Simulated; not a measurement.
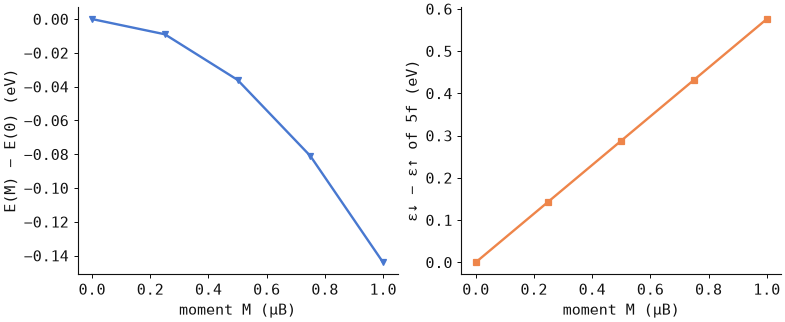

For Md⁺ in [Rn] 5f13 7s1, the spin moment of the 5f shell is fixed at a series of values. The calculation used the in-house radial solver at this level: scalar-relativistic Kohn-Sham, PBE, spin-polarised, spherical densities, finite nucleus. The plot shows the energy and the exchange splitting.

### What is the spin-polarisation energy, and which exchange integral follows?

The energy falls with the moment, to −0.144 eV at M = 1 μB, the largest moment run; with one electron or hole in the shell the exact energy would hardly depend on M, so most of the fall is the functional's fractional-spin error. A fit E = −I M²/4 gives an exchange integral I of about 0.58 eV, and the exchange splitting grows nearly in proportion to M, to 0.576 eV (0.58 eV per μB).

Run times: 5 timed runs behind this took 0.36 s of wall time each, on one thread (processor not recorded).
